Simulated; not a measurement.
## Run report: CH$_{6}$BFO, geometry relaxation

System: CH$_{6}$BFO.
Method: RHF/def2-SVP.

It belongs to a series of runs on one base structure; here: end point B relaxed. Figures and captions count atoms from 1; the log counts them from 0 in places.

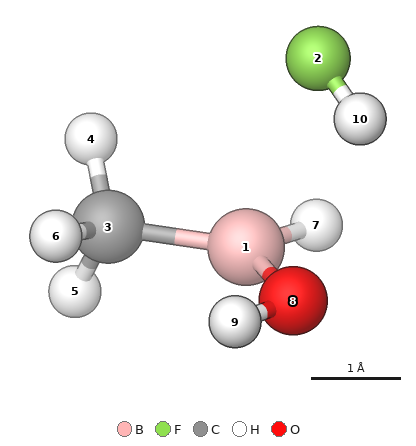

*The starting structure (ball-and-stick view, seen at a tilt; atoms are numbered from 1 in the order of the input).*

Bond lengths as drawn: B–C 1.58 Å, B–H 1.20 Å, B–O 1.38 Å, C–H 1.09 to 1.10 Å, F–H 0.91 Å and H–O 0.95 Å.

The input
```yaml
crystal:
  periodic: [false, false, false]
  atoms:
    - { symbol: B, position_ang: [0.059366, 0.568998, -0.222261] }
    - { symbol: F, position_ang: [-0.028656, -0.495685, 2.070768] }
    - { symbol: C, position_ang: [1.437656, 0.08651, -0.825472] }
    - { symbol: H, position_ang: [1.565426, -0.98847, -0.682713] }
    - { symbol: H, position_ang: [1.425922, 0.253787, -1.908213] }
    - { symbol: H, position_ang: [2.311067, 0.599782, -0.4149] }
    - { symbol: H, position_ang: [-0.967958, -0.011096, -0.446923] }
    - { symbol: O, position_ang: [-0.072729, 1.743439, 0.493335] }
    - { symbol: H, position_ang: [0.743029, 2.208345, 0.603434] }
    - { symbol: H, position_ang: [-0.398124, 0.330889, 2.160545] }
basis:
  gaussian: { orbitals: def2-SVP }
hamiltonian:
  xc: hf
relax:
  f_tol: 0.03
  max_steps: 50
```

Command:
```bash
dft run input.yaml --threads 1 --pin off --max-ram 2048MiB --backend cpu --events-out ev --progress --plain --runs-dir out
```

Output
```
The last accepted step is kept in [file] (removed where the run ends without a failure and the disk answers)
Engine: dft, x86_64-unknown-linux-gnu
Functional definition: HF
  exchange = exact_x
  correlation = 0
936 factors; integrals over basis functions are off by at most 3.3e-4 eV
mean field evaluation 1: about -6533.1306 eV, gradient 3.9e1 eV
mean field evaluation 2: about -6533.2350 eV, gradient 4.0e1 eV
mean field evaluation 4: about -6536.5171 eV, gradient 3.3e0 eV
mean field evaluation 8: about -6536.5591 eV, gradient 1.8e-4 eV
mean field -6536.55909801 eV, -240.2141162131 hartree, gradient 1.7e-5 eV, S^2 0.000000; 0 other end points of the search recorded, 0 dependent functions left out
the calculation of the forces begins
reference -6536.55909801 eV, -240.2141162131 hartree; 17, 17 occupied and 69, 69 virtual orbitals, 936 factors
relax step   1: F+E_penalty+E_count = -6536.55909801 eV  Δ(F+E_penalty+E_count) = +0.000e0 eV  max|allowed force component| = 7.458e-1 eV/Å  Δτ_max = 0.0000 Å  (33 SCF iters, accepted)
these checks for a lower state are left out or cut short: starts, cluster_reference, orbital_swaps, neighbouring_geometries, increment
936 factors; integrals over basis functions are off by at most 3.3e-4 eV
mean field evaluation 16: about -6536.6011 eV, gradient 4.9e-3 eV
mean field -6536.60110555 eV, -240.2156599617 hartree, gradient 4.5e-5 eV, S^2 0.000000; 0 other end points of the search recorded, 0 dependent functions left out
[... from here on the field's lines of each further geometry are left out, up to the last ...]
relax step   2: F+E_penalty+E_count = -6536.60110555 eV  Δ(F+E_penalty+E_count) = -4.201e-2 eV  max|allowed force component| = 1.215e0 eV/Å  Δτ_max = 0.1900 Å  (32 SCF iters, accepted)
relax step   3: F+E_penalty+E_count = -6536.61158661 eV  Δ(F+E_penalty+E_count) = -1.048e-2 eV  max|allowed force component| = 1.833e0 eV/Å  Δτ_max = 0.1916 Å  (32 SCF iters, accepted)
relax step   4: F+E_penalty+E_count = -6536.61052648 eV  Δ(F+E_penalty+E_count) = +1.060e-3 eV  max|allowed force component| = 1.407e0 eV/Å  Δτ_max = 0.1611 Å  (33 SCF iters, rejected (line search))
relax step   5: F+E_penalty+E_count = -6536.65561687 eV  Δ(F+E_penalty+E_count) = -4.403e-2 eV  max|allowed force component| = 2.279e-1 eV/Å  Δτ_max = 0.0783 Å  (33 SCF iters, accepted)
relax step   6: F+E_penalty+E_count = -6536.66829457 eV  Δ(F+E_penalty+E_count) = -1.268e-2 eV  max|allowed force component| = 1.787e-1 eV/Å  Δτ_max = 0.0998 Å  (33 SCF iters, accepted)
relax step   7: F+E_penalty+E_count = -6536.67909024 eV  Δ(F+E_penalty+E_count) = -1.080e-2 eV  max|allowed force component| = 4.310e-1 eV/Å  Δτ_max = 0.1439 Å  (33 SCF iters, accepted)
relax step   8: F+E_penalty+E_count = -6536.68808336 eV  Δ(F+E_penalty+E_count) = -8.993e-3 eV  max|allowed force component| = 5.138e-1 eV/Å  Δτ_max = 0.1688 Å  (33 SCF iters, accepted)
relax step   9: F+E_penalty+E_count = -6536.69260282 eV  Δ(F+E_penalty+E_count) = -4.519e-3 eV  max|allowed force component| = 5.930e-1 eV/Å  Δτ_max = 0.1582 Å  (33 SCF iters, accepted)
relax step  10: F+E_penalty+E_count = -6536.70496758 eV  Δ(F+E_penalty+E_count) = -1.236e-2 eV  max|allowed force component| = 2.820e-1 eV/Å  Δτ_max = 0.2000 Å  (33 SCF iters, accepted)
relax step  11: F+E_penalty+E_count = -6536.71374675 eV  Δ(F+E_penalty+E_count) = -8.779e-3 eV  max|allowed force component| = 2.424e-1 eV/Å  Δτ_max = 0.2000 Å  (32 SCF iters, accepted)
relax step  12: F+E_penalty+E_count = -6536.71435872 eV  Δ(F+E_penalty+E_count) = -6.120e-4 eV  max|allowed force component| = 8.746e-1 eV/Å  Δτ_max = 0.1998 Å  (33 SCF iters, accepted)
relax step  13: F+E_penalty+E_count = -6536.72773841 eV  Δ(F+E_penalty+E_count) = -1.338e-2 eV  max|allowed force component| = 3.978e-1 eV/Å  Δτ_max = 0.0748 Å  (34 SCF iters, accepted)
relax step  14: F+E_penalty+E_count = -6536.73757993 eV  Δ(F+E_penalty+E_count) = -9.842e-3 eV  max|allowed force component| = 1.347e-1 eV/Å  Δτ_max = 0.2000 Å  (33 SCF iters, accepted)
relax step  15: F+E_penalty+E_count = -6536.73925647 eV  Δ(F+E_penalty+E_count) = -1.677e-3 eV  max|allowed force component| = 1.315e-1 eV/Å  Δτ_max = 0.1128 Å  (34 SCF iters, accepted)
relax step  16: F+E_penalty+E_count = -6536.74431930 eV  Δ(F+E_penalty+E_count) = -5.063e-3 eV  max|allowed force component| = 2.301e-1 eV/Å  Δτ_max = 0.0664 Å  (32 SCF iters, accepted)
relax step  17: F+E_penalty+E_count = -6536.74623210 eV  Δ(F+E_penalty+E_count) = -1.913e-3 eV  max|allowed force component| = 2.072e-1 eV/Å  Δτ_max = 0.0505 Å  (33 SCF iters, accepted)
relax step  18: F+E_penalty+E_count = -6536.74796517 eV  Δ(F+E_penalty+E_count) = -1.733e-3 eV  max|allowed force component| = 1.669e-1 eV/Å  Δτ_max = 0.0747 Å  (33 SCF iters, accepted)
relax step  19: F+E_penalty+E_count = -6536.74903868 eV  Δ(F+E_penalty+E_count) = -1.074e-3 eV  max|allowed force component| = 9.837e-2 eV/Å  Δτ_max = 0.0527 Å  (33 SCF iters, accepted)
relax step  20: F+E_penalty+E_count = -6536.74943665 eV  Δ(F+E_penalty+E_count) = -3.980e-4 eV  max|allowed force component| = 1.068e-1 eV/Å  Δτ_max = 0.0643 Å  (33 SCF iters, accepted)
relax step  21: F+E_penalty+E_count = -6536.74944544 eV  Δ(F+E_penalty+E_count) = -8.789e-6 eV  max|allowed force component| = 1.051e-1 eV/Å  Δτ_max = 0.0431 Å  (34 SCF iters, accepted)
relax step  22: F+E_penalty+E_count = -6536.74984742 eV  Δ(F+E_penalty+E_count) = -4.020e-4 eV  max|allowed force component| = 6.012e-2 eV/Å  Δτ_max = 0.0100 Å  (35 SCF iters, accepted)
the calculation of the forces begins
reference -6536.74998350 eV, -240.2211311252 hartree; 17, 17 occupied and 69, 69 virtual orbitals, 936 factors
relax step  23: F+E_penalty+E_count = -6536.74998350 eV  Δ(F+E_penalty+E_count) = -1.361e-4 eV  max|allowed force component| = 5.295e-3 eV/Å  Δτ_max = 0.0104 Å  (34 SCF iters, accepted)
```

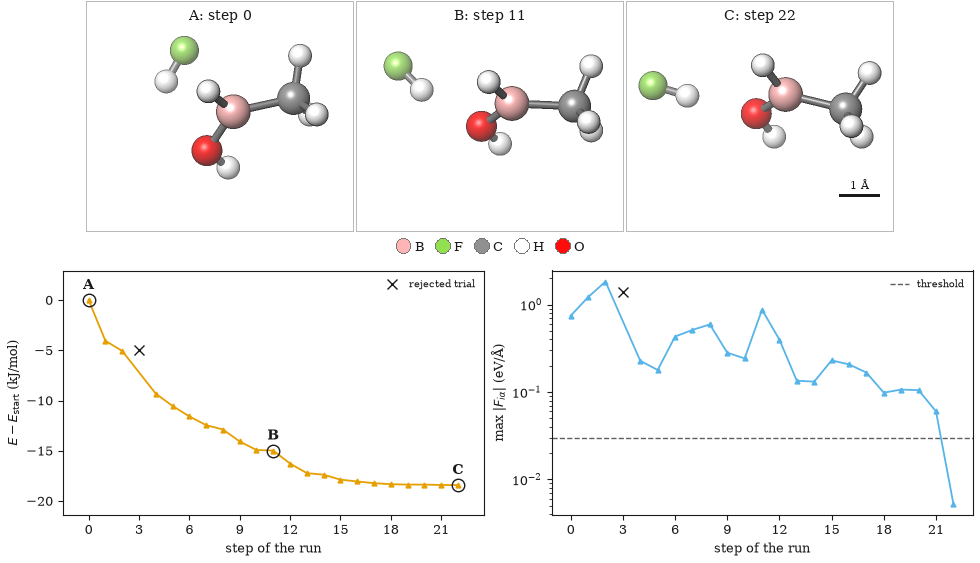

*Frames of the relaxation (ball-and-stick view, seen at an oblique angle) above the curves, on which the letters mark them (the first geometry is step 0 here and step 1 in the log).*

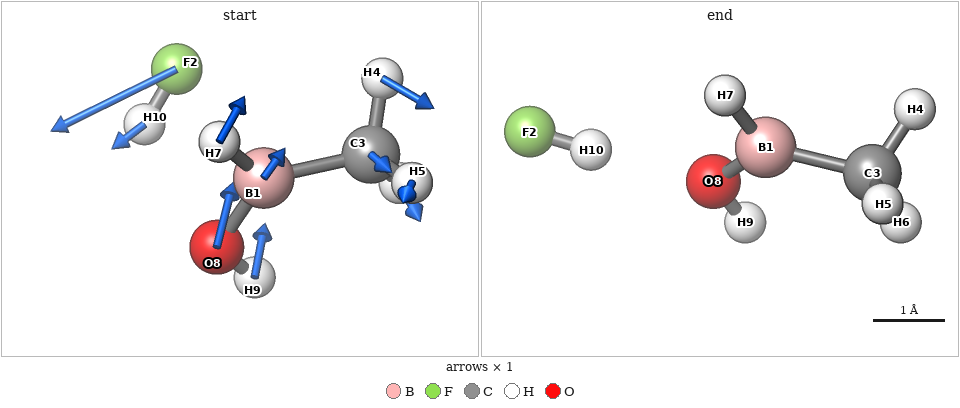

*Before (left) and after (right) the relaxation, at one scale (ball-and-stick view, seen at an oblique angle). The blue arrows give the displacements, at true length.*

The largest move after the best rigid fit is that of F2, 2.01 Å. By element the largest moves are F 2.01 Å, O 1.09 Å, H 0.92 Å, B 0.57 Å, C 0.48 Å. Distances before and after: B1–O8 1.382 → 1.359 Å. Among the angles that change: B1–O8–H9 113.3° → 115.6°. Over 22 geometry steps the energy falls by 18.4 kJ/mol. The largest force component goes from 0.75 to 0.0053 eV/Å. The line search rejected the trial step at point 3 (counted from 0) and went back. (Atoms are counted from 1 in the order of the input.)

```
936 factors; integrals over basis functions are off by at most 6.3e-4 eV
mean field -6536.74998350 eV, -240.2211311252 hartree, gradient 5.4e-5 eV, S^2 0.000000; 1 other end points of the search recorded, 0 dependent functions left out
the calculation of the forces begins
reference -6536.74998350 eV, -240.2211311252 hartree; 17, 17 occupied and 69, 69 virtual orbitals, 936 factors
Total energy: -6536.74998350 eV, -240.2211311252 hartree
Atom 0 at     0.401677     0.164573    -0.163770 Å, force     0.003240    -0.000908    -0.003836 eV/Å
Atom 1 at    -1.438683     0.547422     2.929226 Å, force    -0.000402    -0.000097     0.000600 eV/Å
Atom 2 at     1.495552     0.294157    -1.292855 Å, force    -0.002856     0.001627     0.005295 eV/Å
Atom 3 at     1.939866    -0.687476    -1.484614 Å, force    -0.000223    -0.000650    -0.001499 eV/Å
Atom 4 at     1.024111     0.601666    -2.231012 Å, force     0.000239     0.000574    -0.000602 eV/Å
Atom 5 at     2.301794     0.996705    -1.066434 Å, force     0.000129    -0.000522     0.000398 eV/Å
Atom 6 at    -0.551027    -0.554119    -0.287485 Å, force    -0.000106    -0.000205     0.002176 eV/Å
Atom 7 at     0.469076     0.847899     1.008696 Å, force     0.000529     0.000074    -0.000722 eV/Å
Atom 8 at     1.219116     1.415256     1.108913 Å, force    -0.000375    -0.000319    -0.000700 eV/Å
Atom 9 at    -0.786483     0.670419     2.306935 Å, force    -0.000175     0.000426    -0.001109 eV/Å
Dipole moment:     0.715440     0.201282    -0.542870 e Å
```

Trajectory as extended XYZ (Å, eV, eV/Å), 11 of the 23 frames kept, from step=1 to step=23
```
10
Properties=species:S:1:pos:R:3:forces:R:3 step=1 energy=-6536.55910
B     0.0594    0.5690   -0.2223   -0.1240   0.7321   0.1058
F    -0.0287   -0.4957    2.0708   -0.1051   0.1627   0.2898
C     1.4377    0.0865   -0.8255   -0.0607  -0.0013   0.0194
H     1.5654   -0.9885   -0.6827    0.0131   0.0022   0.0259
H     1.4259    0.2538   -1.9082   -0.0063   0.0190  -0.0049
H     2.3111    0.5998   -0.4149    0.0116  -0.0007   0.0009
H    -0.9680   -0.0111   -0.4469    0.0512   0.0482  -0.0202
O    -0.0727    1.7434    0.4933    0.1225  -0.7458  -0.3619
H     0.7430    2.2083    0.6034   -0.0233   0.0094   0.0123
H    -0.3981    0.3309    2.1605    0.1209  -0.2258  -0.0671
10
Properties=species:S:1:pos:R:3:forces:R:3 step=3 energy=-6536.61159
B     0.0569    0.5699   -0.3043   -0.0319   0.1320  -0.0117
F    -0.0989   -0.4673    2.4324   -0.5643   1.8330  -0.5732
C     1.4470    0.1035   -0.8867   -0.0147   0.0618  -0.0063
H     1.5700   -0.9742   -0.7589    0.0002  -0.0097  -0.0051
H     1.4660    0.2946   -1.9656    0.0017  -0.0214   0.0091
H     2.3093    0.6052   -0.4391    0.0021  -0.0011  -0.0183
H    -0.9661    0.0034   -0.5721    0.0080  -0.0132  -0.0062
O    -0.0785    1.6579    0.5071    0.1018  -0.2461   0.0294
H     0.7335    2.1167    0.6670   -0.0352   0.0138   0.0103
H    -0.3642    0.3867    2.1478    0.5323  -1.7492   0.5719
10
Properties=species:S:1:pos:R:3:forces:R:3 step=5 energy=-6536.65562
B     0.0638    0.5507   -0.2986   -0.0591   0.2279  -0.1626
F    -0.1432   -0.4117    2.4654   -0.0055  -0.0117   0.0588
C     1.4521    0.1113   -0.9044   -0.0049  -0.0084   0.0258
H     1.5887   -0.9642   -0.7667    0.0251  -0.0097  -0.0111
H     1.4541    0.2873   -1.9856   -0.0192  -0.0086   0.0141
H     2.3153    0.6263   -0.4740   -0.0031  -0.0002  -0.0088
H    -0.9613    0.0052   -0.6020    0.0317  -0.0592   0.0667
O    -0.0708    1.6088    0.5514    0.0611  -0.1813  -0.0129
H     0.7356    2.0781    0.7057    0.0057   0.0074   0.0479
H    -0.3593    0.4047    2.1364   -0.0317   0.0439  -0.0180
10
Properties=species:S:1:pos:R:3:forces:R:3 step=8 energy=-6536.68808
B     0.1186    0.5102   -0.3285    0.0246   0.0561   0.1527
F    -0.3938   -0.2565    2.7494   -0.1070   0.5124  -0.3285
C     1.4887    0.1485   -1.0245   -0.0158   0.0431  -0.0297
H     1.6928   -0.9177   -0.8785   -0.0061   0.0431  -0.0056
H     1.4076    0.2981   -2.1070    0.0127  -0.0137   0.0487
H     2.3520    0.7155   -0.6620   -0.0524  -0.0189  -0.0166
H    -0.8989   -0.0586   -0.6132    0.0012   0.0177  -0.0043
O     0.0033    1.4621    0.6429    0.0810  -0.1143  -0.1172
H     0.8097    1.9177    0.8390   -0.0317  -0.0119  -0.0123
H    -0.5049    0.4771    2.2099    0.0936  -0.5138   0.3128
10
Properties=species:S:1:pos:R:3:forces:R:3 step=10 energy=-6536.70497
B     0.1818    0.4449   -0.3240   -0.2820  -0.1059   0.0132
F    -0.6449   -0.0865    2.9341   -0.0284   0.0968  -0.0769
C     1.5079    0.1803   -1.1151    0.0855  -0.0261  -0.0447
H     1.7810   -0.8714   -0.9981    0.0375  -0.0583  -0.0106
H     1.3600    0.3418   -2.1836   -0.0225   0.0047  -0.0992
H     2.3476    0.7913   -0.7858    0.1315   0.0551   0.0125
H    -0.8431   -0.1268   -0.5687    0.0058  -0.0811  -0.0920
O     0.0942    1.3178    0.7074    0.0331   0.2225   0.2546
H     0.8881    1.7909    0.9098    0.0238  -0.0102  -0.0255
H    -0.5977    0.5141    2.2516    0.0157  -0.0976   0.0687
10
Properties=species:S:1:pos:R:3:forces:R:3 step=12 energy=-6536.71436
B     0.2440    0.3543   -0.2806    0.2281   0.1575  -0.1831
F    -0.9573    0.1157    3.0769    0.2802   0.5179  -0.8746
C     1.5303    0.2114   -1.1973   -0.1111  -0.0345  -0.0159
H     1.9017   -0.8216   -1.1639   -0.0705   0.1141   0.0044
H     1.2515    0.4014   -2.2419    0.0641  -0.0277   0.1152
H     2.3578    0.8786   -0.9341   -0.0632  -0.0418   0.0027
H    -0.7696   -0.2370   -0.5351    0.0249  -0.0232   0.1183
O     0.2058    1.1745    0.8048   -0.1021  -0.1498   0.0395
H     1.0014    1.6533    0.9854    0.0176  -0.0266  -0.0388
H    -0.6907    0.5658    2.3134   -0.2679  -0.4859   0.8322
10
Properties=species:S:1:pos:R:3:forces:R:3 step=14 energy=-6536.73758
B     0.2795    0.2848   -0.2705    0.0022   0.0623   0.0725
F    -1.1100    0.3004    3.0897    0.0423   0.0311  -0.0899
C     1.5227    0.2491   -1.2347    0.0480  -0.0629  -0.1228
H     1.9161   -0.7729   -1.2688    0.0021   0.0263  -0.0191
H     1.2190    0.4924   -2.2575    0.0084  -0.0111   0.0183
H     2.3384    0.9185   -0.9483   -0.0136  -0.0047  -0.0002
H    -0.7103   -0.3595   -0.4741   -0.0143  -0.0240  -0.0119
O     0.2658    1.0431    0.8572    0.1246   0.0516   0.0586
H     1.0568    1.5449    1.0048   -0.1347  -0.0503   0.0072
H    -0.7030    0.5958    2.3296   -0.0651  -0.0183   0.0873
10
Properties=species:S:1:pos:R:3:forces:R:3 step=16 energy=-6536.74432
B     0.3307    0.2328   -0.2380   -0.0532   0.0280   0.0393
F    -1.2434    0.4180    3.0817    0.1354   0.0691  -0.2301
C     1.5208    0.2667   -1.2729    0.0058   0.0098   0.0055
H     1.9395   -0.7406   -1.3685   -0.0010   0.0074  -0.0018
H     1.1582    0.5399   -2.2683   -0.0190  -0.0050   0.0281
H     2.3313    0.9480   -1.0025    0.0188   0.0038  -0.0078
H    -0.6506   -0.4338   -0.4202    0.0219  -0.0219   0.0013
O     0.3404    0.9448    0.9212    0.0756   0.0418  -0.0635
H     1.1023    1.4912    1.0559   -0.0454  -0.0667   0.0069
H    -0.7541    0.6297    2.3393   -0.1389  -0.0664   0.2223
10
Properties=species:S:1:pos:R:3:forces:R:3 step=19 energy=-6536.74904
B     0.3748    0.1959   -0.1914    0.0090  -0.0059   0.0020
F    -1.3763    0.4918    2.9900    0.0820   0.0274  -0.0984
C     1.5061    0.2845   -1.2883   -0.0185  -0.0042  -0.0033
H     1.9474   -0.7073   -1.4337   -0.0106   0.0153   0.0004
H     1.0703    0.5666   -2.2520    0.0106  -0.0051   0.0231
H     2.3119    0.9855   -1.0555   -0.0026   0.0006   0.0010
H    -0.5911   -0.5017   -0.3359    0.0063   0.0060   0.0003
O     0.4242    0.8885    0.9770   -0.0014  -0.0140  -0.0098
H     1.1858    1.4363    1.0957    0.0048   0.0063  -0.0052
H    -0.7783    0.6565    2.3218   -0.0795  -0.0264   0.0900
10
Properties=species:S:1:pos:R:3:forces:R:3 step=21 energy=-6536.74945
B     0.3980    0.1696   -0.1649    0.0659  -0.0709   0.0054
F    -1.4426    0.5480    2.9273    0.1051   0.0187  -0.1028
C     1.4938    0.2960   -1.2942   -0.0342   0.0062  -0.0102
H     1.9424   -0.6860   -1.4779   -0.0167   0.0188   0.0073
H     1.0250    0.5961   -2.2367    0.0115  -0.0060   0.0166
H     2.2976    1.0020   -1.0694   -0.0017   0.0006  -0.0014
H    -0.5528   -0.5528   -0.2837   -0.0096   0.0262  -0.0148
O     0.4741    0.8447    1.0115    0.0037   0.0384  -0.0014
H     1.2261    1.4105    1.1105   -0.0234  -0.0155  -0.0004
H    -0.7866    0.6683    2.3052   -0.1005  -0.0164   0.1016
10
Properties=species:S:1:pos:R:3:forces:R:3 step=23 energy=-6536.74998
B     0.4017    0.1646   -0.1638    0.0032  -0.0009  -0.0038
F    -1.4387    0.5474    2.9292   -0.0004  -0.0001   0.0006
C     1.4956    0.2942   -1.2929   -0.0029   0.0016   0.0053
H     1.9399   -0.6875   -1.4846   -0.0002  -0.0006  -0.0015
H     1.0241    0.6017   -2.2310    0.0002   0.0006  -0.0006
H     2.3018    0.9967   -1.0664    0.0001  -0.0005   0.0004
H    -0.5510   -0.5541   -0.2875   -0.0001  -0.0002   0.0022
O     0.4691    0.8479    1.0087    0.0005   0.0001  -0.0007
H     1.2191    1.4153    1.1089   -0.0004  -0.0003  -0.0007
H    -0.7865    0.6704    2.3069   -0.0002   0.0004  -0.0011
```

Results in brief

- outcome: converged
- total energy: −6536.7500 eV
- mean-field energy: −6536.7500 eV
- largest force (length of the vector) at the end: 0.006 eV/Å
- hardware: 1 thread of Intel Xeon (Granite Rapids), 32 GiB of memory available, shared host
- wall time: 23 s
- peak memory: 0.16 GiB
